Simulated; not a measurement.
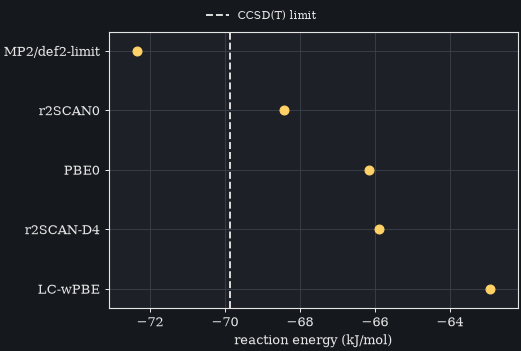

Electronic reaction energy of SnClF₃ ([F][Sn]([F])([F])[Cl]) + AlSiH₂SBr ([Br][Al]1[SiH2][S]1) → SnBrClF₂ ([F][Sn]([F])([Cl])[Br]) + AlSiH₂SF ([F][Al]1[SiH2][S]1) (SMILES in brackets) at several levels (functionals in def2-TZVPP unless a basis is named), isolated molecules at PBE0-D4 triple-zeta geometries, minima by their frequencies, no zero-point or thermal terms. The line is frozen-core CCSD(T) at the basis limit (MP2 extrapolated from triple and quadruple zeta, plus CCSD(T) less MP2 in a smaller set). No dispersion term is added to r2SCAN0, PBE0 and LC-wPBE. Core potentials past Kr.

What do zero-point energy and temperature add?

Answer. Zero-point change 0.2 kJ/mol; at 298.15 K and 1 bar the CCSD(T) limit plus thermal terms gives an enthalpy of reaction of −69.5 and a free energy of −71.8 kJ/mol (harmonic PBE0-D4 modes, ideal gas).

What range do the values span, the line included?

Answer. From −72.4 kJ/mol (MP2/def2-limit) to −62.9 kJ/mol (LC-wPBE).

Note: no scalar relativity up to krypton; outer-core shells are correlated without core-valence functions, which makes the correlated values less sure; spin-orbit coupling is left out, and with Sn it can shift these values.
